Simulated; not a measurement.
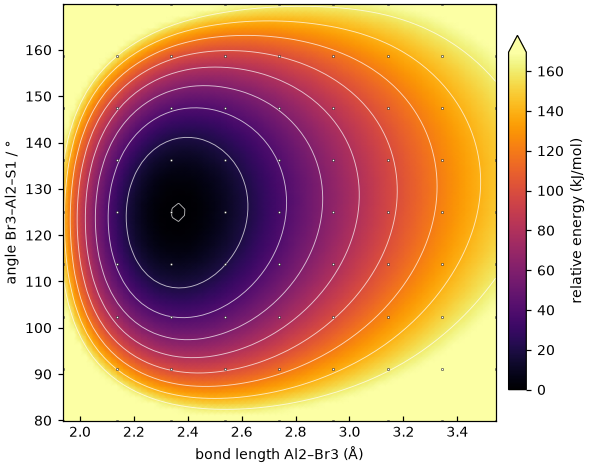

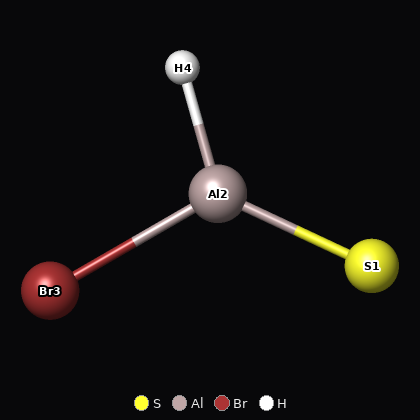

Energy landscape of AlBrHS, SMILES [S-][AlH][Br], charge −1. 
- The first coordinate is: bond length Al2–Br3; the second: angle Br3–Al2–S1.
- Nothing is relaxed (all other coordinates rigid).
- The scan uses a 9 × 9 grid.
- Points are written as (first, second).
- Energies: kJ/mol, counted from the lowest grid point.
- The reference is spin-restricted, which grows unreliable where a bond is stretched far.
- Method: RKS BHLYP-D4/def2-TZVPD.

Drawn: a smooth colour map with a few white contour lines, dots at the grid points, one colour for all values above the top of the scale. Between grid points the surface is interpolated. The second picture is the structure at the lowest point.

**Describe this landscape.**

The lowest grid point is at (2.338 Å, 124.9°). No other kind of well shows on this grid. The highest grid point, (1.936 Å, 169.9°), lies 466 kJ/mol above the lowest. Round the minimum the two coordinates are weakly coupled (coupling −0.07 in units of the two stiffnesses).

The values on the grid:

```tsv
angle Br3–Al2–S1 ↓, bond length Al2–Br3 →	1.936	2.137	2.338	2.539	2.739	2.940	3.141	3.342	3.542
169.9	466	292	211	176	164	164	169	179	189
158.7	307	160	105	93	101	115	133	151	168
147.4	213	83	43	43	61	85	109	132	154
136.2	164	43	10	17	41	69	97	123	147
124.9	146	29	0	10	36	66	96	123	148
113.7	155	38	9	20	46	76	105	132	156
102.4	193	72	40	47	71	98	125	151	173
91.2	269	139	97	97	114	136	158	179	198
79.9	414	262	201	184	185	195	207	220	232
```

Each point was launched as `dft run input.yaml --threads 1 --pin off --max-ram 2560MiB --backend cpu --events-out ev --progress --plain --runs-dir out`. The whole map (81 points run) took 8.3 min on 1 thread of Intel(R) Xeon(R) Platinum 8488C (Sapphire Rapids) (shared host).
